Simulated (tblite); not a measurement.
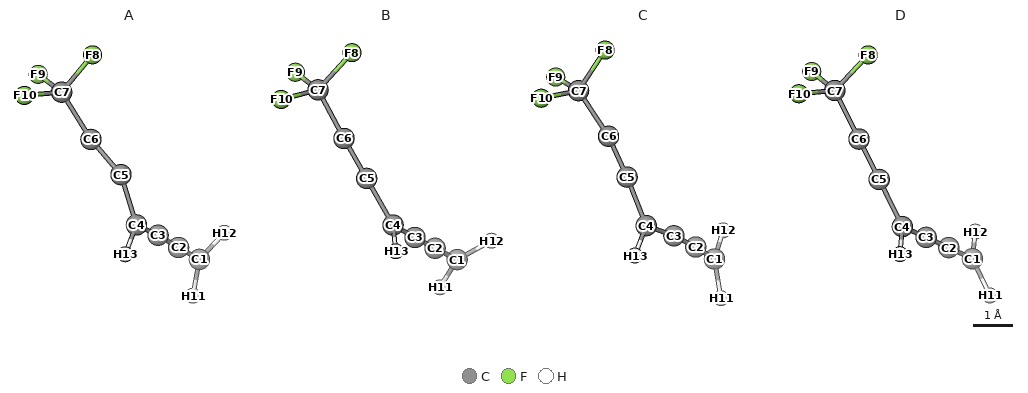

4 geometries from one relaxation of C$_{7}$H$_{3}$F$_{3}$, in shuffled order. The picture is a ball-and-stick view, seen from a free direction.

The calculation used GFN2-xTB geometry optimisation, gas phase in tblite. 

Question: Put them in the order of the run, from the start to the converged end.

Answer: B, A, C, D. They are steps 0, 8, 20, 56, at +151.9 kJ/mol, +40.1 kJ/mol, +5.43 kJ/mol relative to the last. The largest move after the best rigid fit is that of H11, 1.10 Å. Largest moves by element: H 1.10 Å, F 0.18 Å, C 0.14 Å. Among the contacts that change: C7–F10 1.396 → 1.345 Å, C7–F8 1.395 → 1.346 Å, C2–C3 1.284 → 1.254 Å, C4–C5 1.427 → 1.399 Å. Bond angles that change, for instance: C6–C7–F10 105.3° → 112.3°, F8–C7–F10 110.5° → 106.5°, F9–C7–F10 109.9° → 106.5°. After 56 geometry steps the energy has fallen by 151.9 kJ/mol.

Run time: the GFN2-xTB geometry optimisation behind this (13 atoms in its input) needed 0.55 s (wall time) on one thread of Arm Neoverse N1, with a peak memory of 0.18 GiB. The host was shared with other jobs, which can slow a run.
